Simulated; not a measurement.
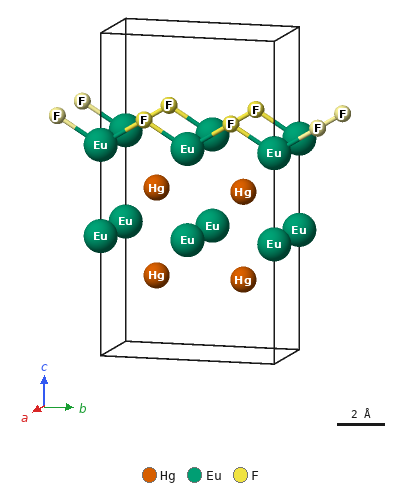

*The input geometry (ball-and-stick view of the 1 × 2 repeat of the cell, with the vacuum cut short, seen slightly off an axis; neighbours outside the cell are drawn fainter).*

**Single-point calculation of Eu$_{2}$Hg$_{2}$F (part 1 of 3)**

System: Eu$_{2}$Hg$_{2}$F (slab, 5 atoms in the cell).
Method: DFT, PBE, plane waves, PAW, spin-polarised.

Figures and captions count atoms from 1; the log counts them from 0 in places.

### Input file
```yaml
crystal:
  lattice:
    - [3.8955744707, 0.0, 0.0]
    - [0.0, 3.8955744707, 0.0]
    - [0.0, 0.0, 24.8433617061]
  atoms:
    - { symbol: Hg, position: [0.5, 0.5, 0.3421437123] }
    - { symbol: Eu, position: [0.0, 0.0, 0.4205464365], spin: 7.59 }
    - { symbol: Hg, position: [0.5, 0.5, 0.4967183487] }
    - { symbol: Eu, position: [0.0, 0.0, 0.5812174713], spin: 7.59 }
    - { symbol: F, position: [0.0, 0.5, 0.6287742831], spin: 1.0 }
basis:
  ecutwfc: 420
kpoints:
  mp_grid: { grid: [8, 8, 1], shift: [0.5, 0.5, 0.0] }
hamiltonian:
  xc: pbe
scf:
  occupations: { method: gaussian, width: 0.1 }
  lower_state_search: "off"
output:
  forces: true
  eigenvalues: true
magnetization:
  spin_polarized: true
efield:
  axis: 3
  dipole_correction: true
  ramp_width: 0.04
```

Run on 4 threads of Arm Neoverse V1, 112 GiB of memory available, shared host.

Run as:
```bash
dft run input.yaml --threads 4 --pin off --max-ram 10240MiB --backend cpu --events-out ev --progress --plain --runs-dir out
```

### Output
```
Engine: dft, aarch64-unknown-linux-gnu
Pseudopotentials: kind: paw
Pseudopotential: Hg, paw, valence charge 20, recommended cutoff 420 eV (normal), Hg.paw
Pseudopotential: Eu, paw, valence charge 17, recommended cutoff 420 eV (normal), Eu.paw
Pseudopotential: F, paw, valence charge 7, recommended cutoff 420 eV (normal), F.paw
Functional definition: PBE
  parameter kappa = 0.804
  parameter beta = 0.06672455060314922
  exchange = pbe_x(kappa = kappa, mu = beta*pi^2/3)
  correlation = pbe_c(beta = beta)
Crystal: 5 atoms, lattice volume = 377.010 Å³
Basis set: ecut = 420 eV, 7435 PW (Γ), exchange–correlation on 54×54×360 points (8 copies of the dense FFT grid, shifted against one another)
Bands: 59, of which v1, the nominal top of the filled ones, is band 41 counted from 1 (40 counted from 0)
Symmetry: 4 space group operations
k-points: 16 of 64
Non-local potential: Hg, projectors of the file, l = 0: 3, l = 1: 2, l = 2: 2, l = 3: 1
Non-local potential: Eu, projectors of the file, l = 0: 3, l = 1: 2, l = 2: 2, l = 3: 3
Non-local potential: F, projectors of the file, l = 0: 2, l = 1: 2, l = 2: 1
PAW form: soft (Blöchl's): semilocal exchange-correlation on the pseudo side does not see the compensation charge
PAW one-centre angular grid: Hg, 590 points (default); XC on 64 Gauss nodes
PAW one-centre angular grid: Eu, 590 points (default); XC on 64 Gauss nodes
PAW one-centre angular grid: F, 110 points (default); XC on 64 Gauss nodes
Initial density: superposition of atomic densities (neutral atoms: chi_scale 0, normalization atom)
Starting moments: Σ|m| = 16.18 μB on 3 of 5 sites
Initial wavefunctions: pseudopotential atomic-orbital guess
Functional: x = pbe(κ = 0.804, μ = 0.2195149727645171), c = pbe(β = 0.06672455060314922)
```

The run behind this (5 atoms in its input) took 42 s of wall time on 4 threads of Arm Neoverse V1. The machine was shared, and the program was a development build.
